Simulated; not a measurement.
# Layer-resolved density of states of Si/Hf(0001)

The density of states of Si/Hf(0001), projected onto the atoms of each layer (PBE, 6 × 6 k-points in the plane). Symbols along the top name the layers, the dashed line is the Fermi level. The brightest or darkest 1 % of values share one colour.

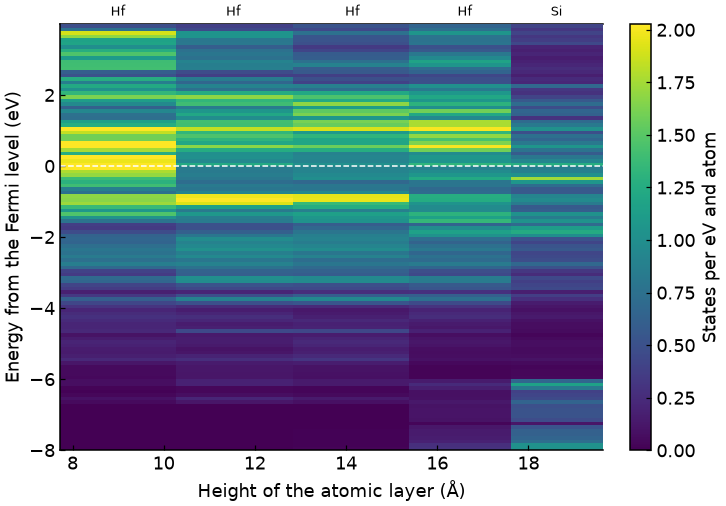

Within 1 eV of the Fermi level the Hf layer at 9.0 Å has the most states, 1.66 per eV and atom, and the Si layer at 18.6 Å the fewest, 0.87. There is one Si atom to 17.7 Å² of surface. Si sits on the upper face alone, in fcc hollows; whether it would rather sit elsewhere isn't told here. The lower face is bare. Spin–orbit coupling is left out.

Unless a measurement is named, the values are calculated.

Cost of the run (relaxation of atoms and DOS, PBE, Hf8Si, 18 atoms, k-mesh 6×6×1, cutoff 420 eV): 35 min of wall time on 4 threads of Arm Neoverse V1, shared host.
